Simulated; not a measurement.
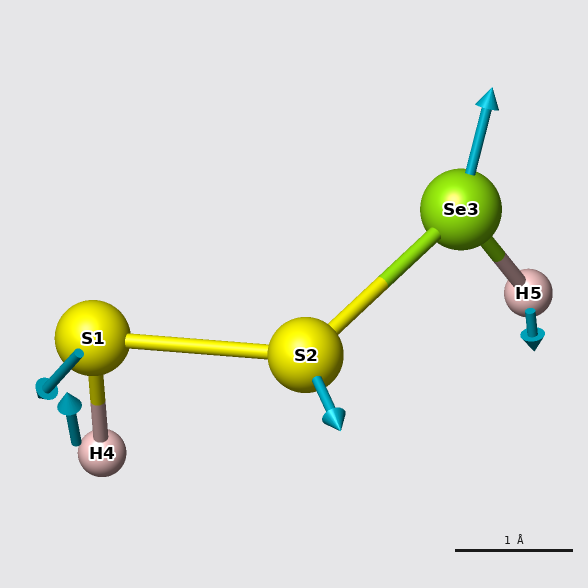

Arrows show the forces on the atoms, 0.3 Å of arrow for 1 eV/Å; forces under a tenth of the largest aren't drawn. Level of theory: r2SCAN0-D4/def2-TZVPP.

On which atom is the force largest, and how large is it?

On S1: 2.95 eV/Å.

Along which bond is the force strongest?

S1–H4, now 1.454 Å: the forces pull its atoms together, so a first step downhill shortens it.

List the force components in the frame of the picture (x right, y up, z towards the viewer), in eV/Å.

```
atom     Fx     Fy     Fz
  S1  −1.17  −1.29  −2.37
  S2   0.69  −1.49   1.30
 Se3   0.64   2.50   0.30
  H4  −0.28   1.45   1.60
  H5   0.12  −1.17  −0.82
```

Cost: the r2SCAN0-D4/def2-TZVPP run behind this (5 atoms in its input) took 3.6 s (wall time) on 4 threads (processor not recorded). The program was a development build.
